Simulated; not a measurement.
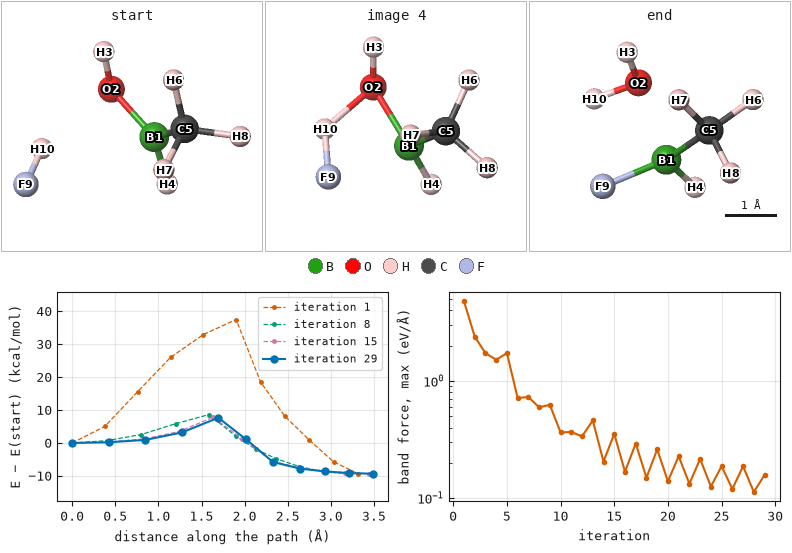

A search for the minimum-energy path of CH₆BFO by the nudged elastic band. Images are numbered from 0 (start) to 10 (end). The plot follows the band through its iterations. A ball-and-stick model, seen at a tilt.

Level of theory: RKS PBE-D4/6-31G*. Settings: 9 movable images; climbing image; force threshold 0.03 eV/Å; iteration limit 29; optimiser L-BFGS; starting path through a guess of the saddle point.

How did the profile develop, and is the result final?

Answer. The result isn't final. The band hadn't converged when the run stopped after 29 iterations. The largest component of the band force went from 4.8 to 0.16 eV/Å. The barrier read from it is provisional, though the highest image hardly moved in the last two iterations. The first iteration put the highest image at 37.5 kcal/mol. The energy climbs by 7.7 kcal/mol to image 4 and then falls by 17.0 kcal/mol, so the end point sits at −9.3 kcal/mol.

The PBE-D4/6-31G* path search behind this (10 atoms in its input) lasted 16 min of wall time on one thread of AMD EPYC 7571, with a peak memory of 0.12 GiB. The host was shared, so the time is rough. The program was a development build.
